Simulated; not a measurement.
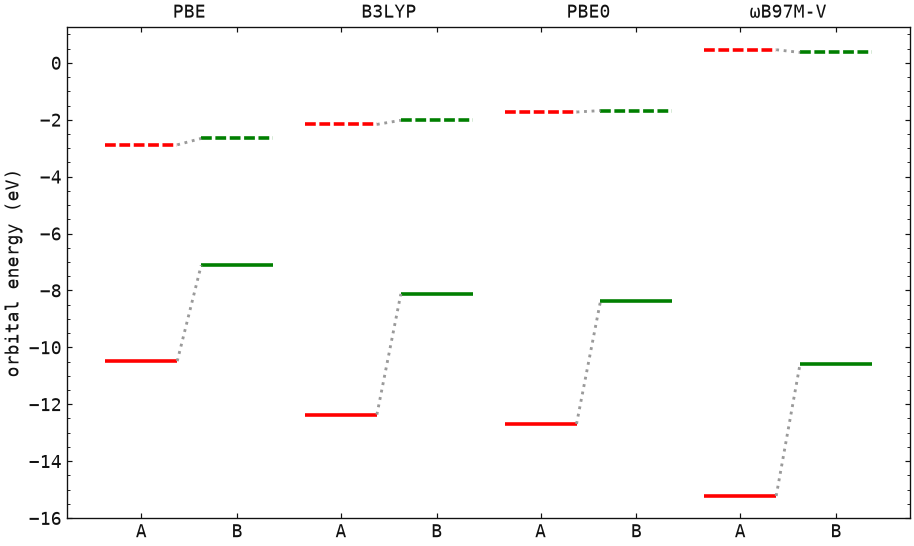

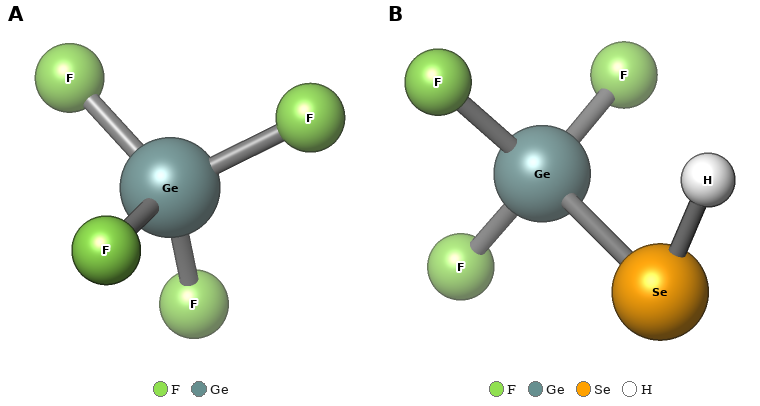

One change: A, GeF₄ (SMILES [F][Ge]([F])([F])[F]), becomes B, GeHSeF₃ (SMILES [F][Ge]([F])([F])[SeH]). F on Ge is replaced by SeH. HOMO (solid) and LUMO (dashed) computed in def2-TZVPP at PBE0-D4/def2-TZVP geometries, both minima by their frequencies, gas phase. Empty levels above zero depend strongly on the basis.

Q: What does the change do to HOMO and LUMO?

A: PBE: the HOMO rises by 3.37 eV, the LUMO rises by 0.23 eV, and the separation goes from 7.60 to 4.46 eV. B3LYP: the HOMO rises by 4.24 eV, the LUMO rises by 0.14 eV, and the separation goes from 10.20 to 6.10 eV. PBE0: the HOMO rises by 4.32 eV, the LUMO rises by 0.05 eV, and the separation goes from 10.96 to 6.69 eV. ωB97M-V: the HOMO rises by 4.66 eV, the LUMO falls by 0.09 eV, and the separation goes from 15.69 to 10.94 eV.

Q: Do the functionals agree on the effect?

A: Not on every direction; the HOMO shift lies between 3.37 and 4.66 eV and the LUMO shift between −0.09 and 0.23 eV, while the separations themselves differ by up to 8.1 eV between functionals.
